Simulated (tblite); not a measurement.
# C4H12OSSi2: the cost of one run

The runs use tblite 0.8.0 and PySCF 2.14.0, with density-fitted response routines of our own; the level of theory stands in each step. All values are computed, except where a source is named. Atoms are numbered from 0 throughout.

**1. The molecule as given**

20 atoms, charge 0, multiplicity 1; geometry from: force field or distance geometry start.

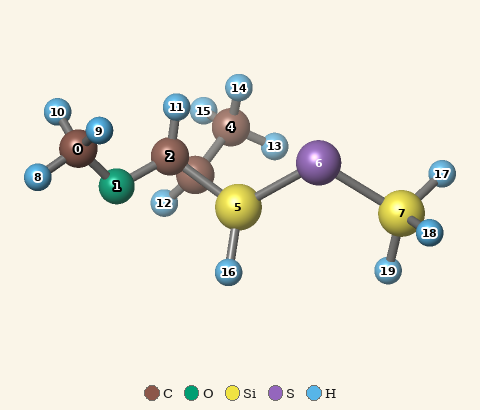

The starting geometry (carbon brown, oxygen teal, silicon yellow, sulfur purple, hydrogen blue), atoms numbered; sticks join atoms by distance.

**2. Relaxing the molecule with GFN2-xTB**

Job settings and geometry (Å):

```
{"job": {"kind": "relax", "xc": "GFN2-xTB", "basis": "xTB"}, "charge": 0, "multiplicity": 1}
C     -3.039500    -1.634500    -0.724700
O     -2.001800    -0.880500    -1.249300
C     -1.200800    -0.271100    -0.264500
C     -0.616000     1.098900    -0.572900
C     -0.332100     2.030600     0.592000
Si     0.598100    -0.294600    -0.727400
S      1.889200    -0.791800     0.882300
Si     3.951100    -0.337900     0.493500
H     -3.603000    -2.081900    -1.593600
H     -2.711300    -2.480900    -0.097400
H     -3.794400    -0.985900    -0.216700
H     -1.456700    -0.402200     0.800900
H     -1.041100     1.562900    -1.445700
H      0.680700     2.491700     0.514900
H     -0.460600     1.471100     1.518300
H     -1.067400     2.872200     0.615800
H      0.947200    -0.672200    -2.092600
H      4.400800     0.573300     1.538900
H      4.746400    -1.550200     0.456000
H      4.106100     0.293700    -0.840400
```

Run with:

```
> OMP_NUM_THREADS=1 python probes_run.py task.json out
```

This one command runs all jobs of the session in turn.

Q: Estimate the wall time of this first job on 1 thread of Intel Xeon at 2.70GHz, shared host.

About 1.8 s.
